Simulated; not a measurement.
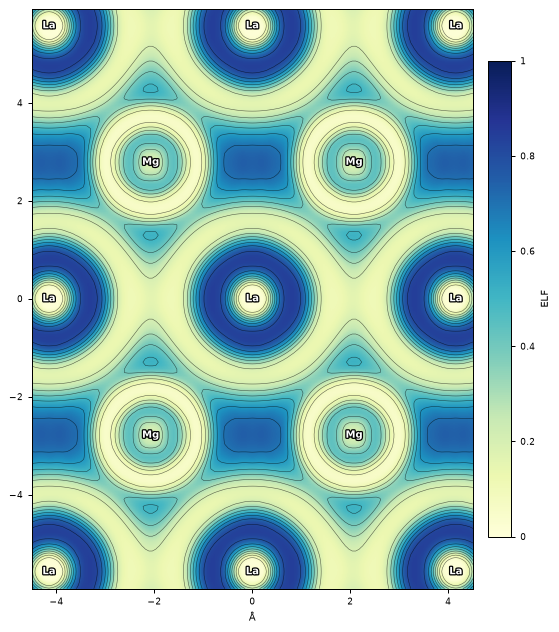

Figure 1: LaMg. Electron localisation function on the (101̄) plane of the conventional cell.

Space group P4/mmm; a generated structure, not necessarily the stable one; built by placing these elements on a known structure type; computed without spin polarisation.

The calculation used DFT PBE, scalar-relativistic, plane waves, PAW.

### Interpret the plot.

The section cuts through La and Mg sites.
La–Mg (3.48 Å): the ELF is about 0.15 at the midpoint; no localised pair shows between them.
The features right at La lie inside the PAW spheres, where the map follows smoothed inner orbitals and isn't to be read closely.

### Does the calculation give a band gap?

It is metallic or semimetallic at this level of theory: no gap opens.

The PBE single point behind this (2 atoms in its input) took 10 s on 2 threads of Intel Xeon Platinum 8259CL (Skylake/Cascade Lake), with a peak memory of 0.51 GiB. The host was shared, and the program was a development build.
